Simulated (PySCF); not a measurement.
Input

```
{"job": {"kind": "uv", "xc": "PBE0", "basis": "def2-SVPD", "nstates": 8, "ntriplets": 3}, "charge": 0, "multiplicity": 1}
F      2.416351    -0.143397     1.513044
C      2.063904     0.072021     0.229706
F      2.666486    -0.899784    -0.484218
F      2.647999     1.223796    -0.132896
C      0.577934     0.074993     0.042217
C     -0.126625     1.111229    -0.426151
Si    -1.955495     0.622886    -0.472916
C     -1.484694    -1.075993     0.203701
C     -0.162323    -1.134618     0.392370
H      0.338992     2.039017    -0.708997
H     -2.752788     1.418617     0.457208
H     -2.477326     0.591545    -1.836777
H     -2.126998    -1.909988     0.427946
H      0.373905    -1.990797     0.773595
```

Run with:

```sh
OMP_NUM_THREADS=1 python probes_run.py task.json out
```

Geometry: GFN2-xTB.

These are results of PySCF, PBE0/def2-SVPD, SCF density, gas phase, not measurements.

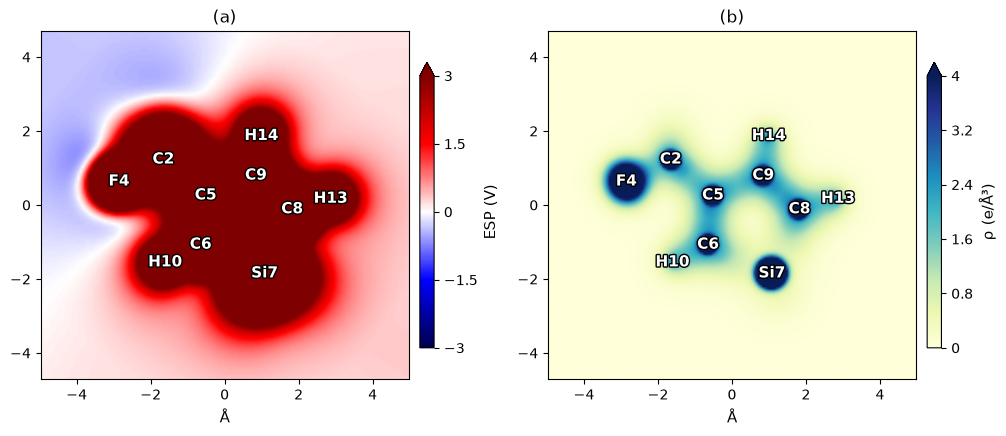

C$_{5}$H$_{5}$F$_{3}$Si. (a) molecular electrostatic potential; (b) electron density on the plane of atoms Si7, C8 and H13.

**Interpret the plot.**

The plane passes through C, F, Si and H nuclei.
C–C (1.34 Å): the density is about 2.3 e/Å³ at the midpoint.
C–F (1.34 Å): the density is about 2.4 e/Å³ at the midpoint.
C–Si (1.89 Å): ρ at the midpoint is about 0.93 e/Å³.
C–H (1.08 Å): ρ is about 2 e/Å³ halfway.
C–C (1.46 Å): the density is about 1.9 e/Å³ at the midpoint.
Outside the dense part of the molecule the potential is most negative (−0.6 V) near F4.

The TDDFT PBE0/def2-SVPD run behind this (14 atoms in its input) took 2.4 min of wall time on one thread of AMD EPYC, with a peak memory of 0.89 GiB. The host was shared with other jobs, which can slow a run.
